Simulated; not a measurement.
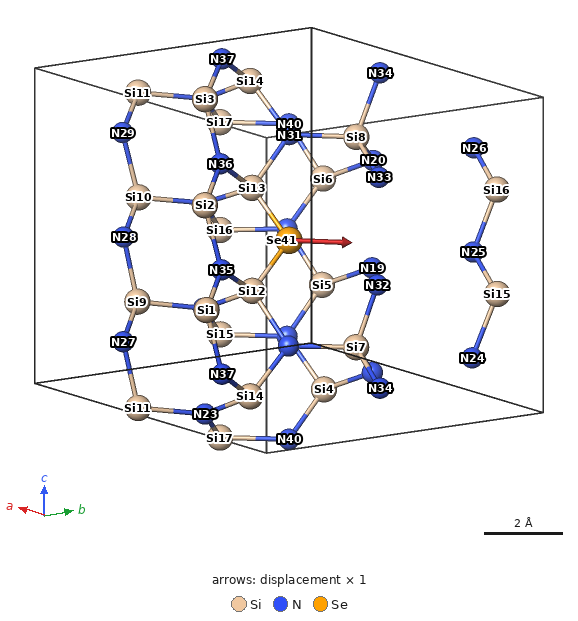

A relaxation of a defect cell of composition Si₁₇N₂₃Se (cell charge +1). The starting structure is drawn; red arrows show the displacements, at their true length.

The picture is a ball-and-stick view of the cell of the calculation (origin shifted), seen from a free direction.

Method: DFT, PBEsol, PAW, plane waves. (plane-wave cutoff 420 eV; k-point mesh 1 × 1 × 1; mesh shifted by (0.25, 0.25, 0.25); collinear spin; atoms relaxed in a fixed cell; force threshold 0.03 eV/Å; at most 80 steps)

> Atoms of which element are displaced furthest, and by how much?

Selenium: up to 1.64 Å, against 0.15 Å for silicon.

> What happened in the run?

Over 29 accepted moves (33 points after the start) the energy falls by 12.835 eV per cell of the calculation. Largest force component: 22 eV/Å at the start, 0.017 eV/Å at the end. The line search rejected the trial steps at points 9, 13, 18, 20 of the run. The largest move is that of the Se atom, 1.64 Å along [−1 1 0]. By element the largest moves are Se 1.64 Å, Si 0.15 Å, N 0.12 Å. The cell doesn't change. Some distances before and after: Se–Si 4.412 → 3.069 Å, Se–Si 1.699 → 3.013 Å, Se–Si 1.730 → 3.010 Å, N–Se 2.815 → 1.824 Å. New bonds form: N–Se (2.77 → 1.80 Å), N–Se (2.81 → 1.82 Å), N–Se (2.82 → 1.83 Å). Bonds break: Se–Si (1.70 → 3.01 Å), Se–Si (1.73 → 3.01 Å). Bond angles that change, for instance: N–Si–N 113.8° → 107.4°, Si–N–Si 124.7° → 118.7°, N–Si–N 110.7° → 116.7°. The program noted that the starting moments weren't kept. The run may lie on a higher electronic state than the lowest, so the end point isn't shown to be the ground-state structure.

Limits of the set-up: the periodic images lie only 7.6 Å apart, so the values are limited by the cell's size; the cell is charged, on a uniform background, and energies carry no finite-size correction.

Run time: the PBEsol relaxation behind this (41 atoms in its input) took 88 s of wall time on one NVIDIA H100 GPU, with 2 threads of AMD EPYC 7R13. The command was `dft run in.yaml --threads 2 --pin off --max-ram 30400MiB --runs-dir r --events-out ev --progress --plain --backend cuda --devices 0, --max-vram 18GiB`. The host was shared, so the time is rough. The program was a development build.
